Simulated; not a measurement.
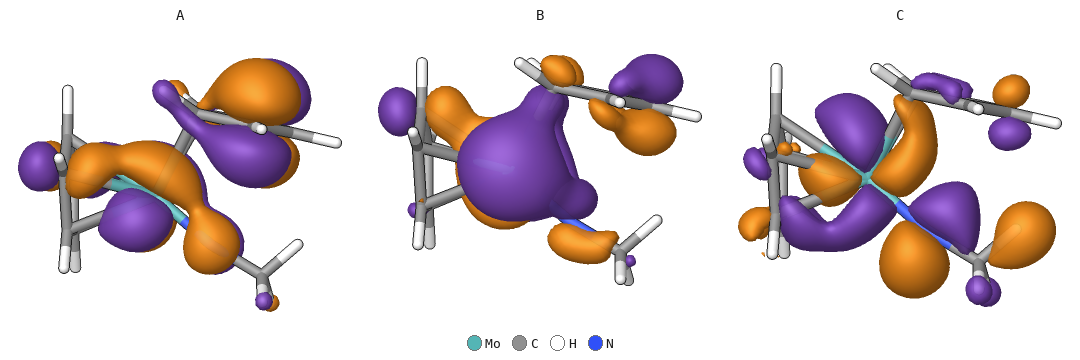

Figure. C$_{11}$H$_{13}$MoN (MoCp2(NMe)) (triplet). Three frontier orbitals at ±0.08 Å⁻³ᐟ² (orange and purple are the two phases), in no order.

Geometry: PBE-D4/def2-SVP; core potentials replace the inner electrons of Mo.

Computed with UKS PBE0-D4/def2-SVP.

Input

```
crystal:
  periodic: [false, false, false]
  atoms:
    - {symbol: Mo, position_ang: [0.088164, 0.072705, -0.615081]}
    - {symbol: C, position_ang: [-1.137054, 0.370371, 1.332381]}
    - {symbol: C, position_ang: [-0.300044, 0.912010, 2.380444]}
    - {symbol: C, position_ang: [0.514876, -0.119629, 2.892690]}
    - {symbol: C, position_ang: [0.232156, -1.310440, 2.191658]}
    - {symbol: C, position_ang: [-0.798924, -1.043335, 1.211858]}
    - {symbol: H, position_ang: [-2.100440, 0.815373, 1.042362]}
    - {symbol: H, position_ang: [-0.295291, 1.963270, 2.699647]}
    - {symbol: H, position_ang: [1.272044, -0.004987, 3.681323]}
    - {symbol: H, position_ang: [0.721387, -2.283097, 2.338557]}
    - {symbol: H, position_ang: [-1.472245, -1.820828, 0.821416]}
    - {symbol: C, position_ang: [-2.130890, -0.375449, -1.689442]}
    - {symbol: C, position_ang: [-1.160750, -1.289066, -2.195048]}
    - {symbol: C, position_ang: [-0.119120, -0.521656, -2.820711]}
    - {symbol: C, position_ang: [-0.462893, 0.872821, -2.693305]}
    - {symbol: C, position_ang: [-1.713922, 0.953873, -1.990520]}
    - {symbol: H, position_ang: [-3.026452, -0.649371, -1.117193]}
    - {symbol: H, position_ang: [-1.195824, -2.382305, -2.115284]}
    - {symbol: H, position_ang: [0.756399, -0.926700, -3.343393]}
    - {symbol: H, position_ang: [0.104170, 1.718479, -3.102096]}
    - {symbol: H, position_ang: [-2.246108, 1.875899, -1.727088]}
    - {symbol: N, position_ang: [1.711728, 0.413716, -0.085631]}
    - {symbol: C, position_ang: [2.938780, 0.644046, 0.573479]}
    - {symbol: H, position_ang: [2.775059, 0.520054, 1.672685]}
    - {symbol: H, position_ang: [3.723642, -0.080259, 0.259116]}
    - {symbol: H, position_ang: [3.321541, 1.674494, 0.397195]}
basis:
  gaussian: {orbitals: def2-SVP, initial_orbitals: start.molden}
magnetization: {spin_polarized: true, initial_magnetization: 2}
hamiltonian: {xc: pbe0, dispersion: d4}
scf: {omitted_lower_state_checks: [starts]}
output: {orbitals: {seedname: orbitals}}
```

Command:

```sh
dft run in.yaml --threads 6 --pin off --events-out ev --progress --plain --max-ram 7833MiB
```

**Which picture is the HOMO−1, the HOMO and the LUMO? All are α orbitals.**

B is the HOMO−1 (α) (−5.81 eV). It lies mainly on Mo1 (about 65 %). A is the HOMO (α) (−4.38 eV). By Hirshfeld shares it lies mainly on Mo1 (about 30 %), C3 (about 15 %), C5 (about 15 %) and N22 (about 5 %). C is the LUMO (α) (−0.73 eV). It lies mainly on Mo1 (about 45 %) and N22 (about 25 %).

**What is the gap between the highest occupied and lowest empty α orbitals?**

3.65 eV between the orbital energies.

The PBE0-D4/def2-SVP single point behind this (26 atoms in its input) took 21 s of wall time on 6 threads of Arm Neoverse V2. The host was shared, so the time is rough. The program was a development build.
